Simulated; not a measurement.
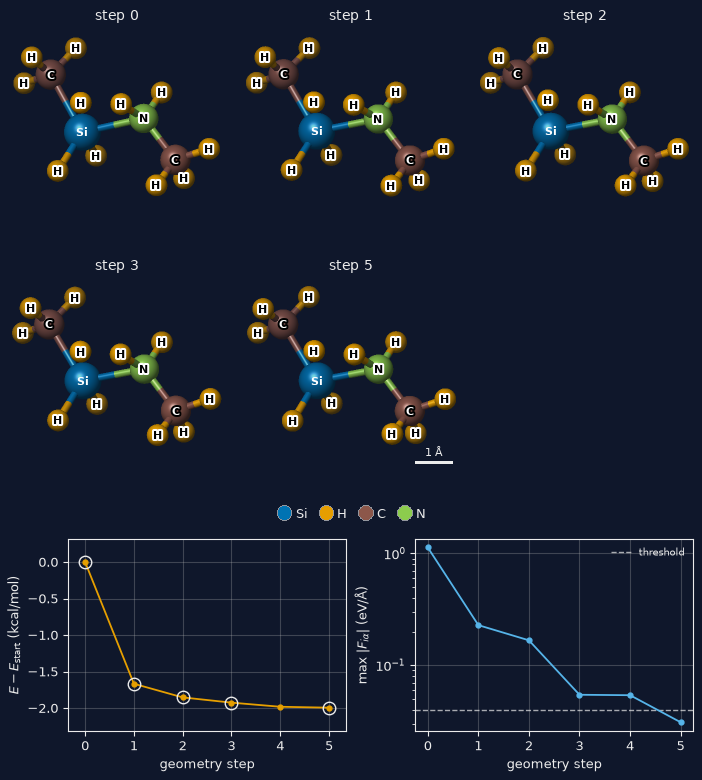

Frames of a constrained relaxation of C2H11NSi, marked on the history of the run. A ball-and-stick model, seen from a free direction.

The reaction that was planned forms Si1–N7, H2–H6 and breaks Si1–H2, H6–N7 (atoms numbered from 1 in input order).

All numbers below come from RKS PBE0-D4/def2-SVP.

Input
```yaml
crystal:
  periodic: [false, false, false]
  atoms:
    - {symbol: Si, position_ang: [-0.595900, -0.543000, 0.372600]}
    - {symbol: H, position_ang: [0.767700, 0.574500, 1.735600]}
    - {symbol: H, position_ang: [-1.207500, -1.286800, -0.765900]}
    - {symbol: H, position_ang: [-0.122900, -1.606100, 1.233200]}
    - {symbol: C, position_ang: [-1.951800, 0.661800, 0.891500]}
    - {symbol: H, position_ang: [1.050600, 0.736300, 0.584900]}
    - {symbol: N, position_ang: [0.739100, 0.342600, -0.541500]}
    - {symbol: C, position_ang: [1.717400, -0.491400, -1.210100]}
    - {symbol: H, position_ang: [-2.889800, 0.126100, 0.986000]}
    - {symbol: H, position_ang: [-2.096000, 1.451700, 0.159700]}
    - {symbol: H, position_ang: [-1.737300, 1.125600, 1.845500]}
    - {symbol: H, position_ang: [0.402600, 1.056900, -1.178900]}
    - {symbol: H, position_ang: [1.264800, -1.078600, -2.011700]}
    - {symbol: H, position_ang: [2.528300, 0.108100, -1.626300]}
    - {symbol: H, position_ang: [2.130800, -1.177500, -0.474500]}
basis:
  gaussian: {orbitals: def2-SVP}
hamiltonian: {xc: pbe0, dispersion: d4}
relax: {f_tol: 0.04, max_steps: 150, escape_saddle: false, constraints: [{distance: [0, 6]}, {distance: [1, 5]}, {distance: [0, 1]}, {distance: [5, 6]}]}
```

Command:
```bash
dft run in.yaml --threads 8 --pin off --events-out ev --progress --plain --max-ram 19148MiB
```

Describe the path.

The largest move after the best rigid fit is that of H13, 0.16 Å. By element the largest moves are H 0.16 Å, Si 0.06 Å, C 0.05 Å, N 0.04 Å. Among the contacts that change: Si1–H4 1.447 → 1.484 Å, Si1–H3 1.491 → 1.517 Å, Si1–C5 1.887 → 1.870 Å, C5–H10 1.086 → 1.103 Å. Among the angles between lasting bonds that change: C5–Si1–N7 110.5° → 114.0°, C8–N7–H12 109.8° → 112.6°, H4–Si1–N7 114.3° → 111.5°. Over 5 geometry steps the energy falls by 1.99 kcal/mol. Largest force component left free by the constraints: 1.1 eV/Å at the start, 0.031 eV/Å at the end. From step 0 to 1: H6 moves most (0.08 Å), energy −1.67 kcal/mol. From step 1 to 2: H2 moves most (0.06 Å), energy −0.19 kcal/mol. From step 2 to 3: H2 moves most (0.05 Å), energy −0.07 kcal/mol. From step 3 to 5: H13 moves most (0.07 Å), energy −0.07 kcal/mol.

```tsv
step	E − E(0), kcal/mol	largest force component, eV/Å
0	0.00	1.1318
1	-1.67	0.2285
2	-1.85	0.1672
3	-1.93	0.0544
4	-1.98	0.0540
5	-1.99	0.0309
```

Time and hardware: the PBE0-D4/def2-SVP run behind this (15 atoms in its input) took 21 s of wall time on 8 threads of Intel Xeon at 2.5 GHz. The host was shared, so the time is rough. The program was a development build.
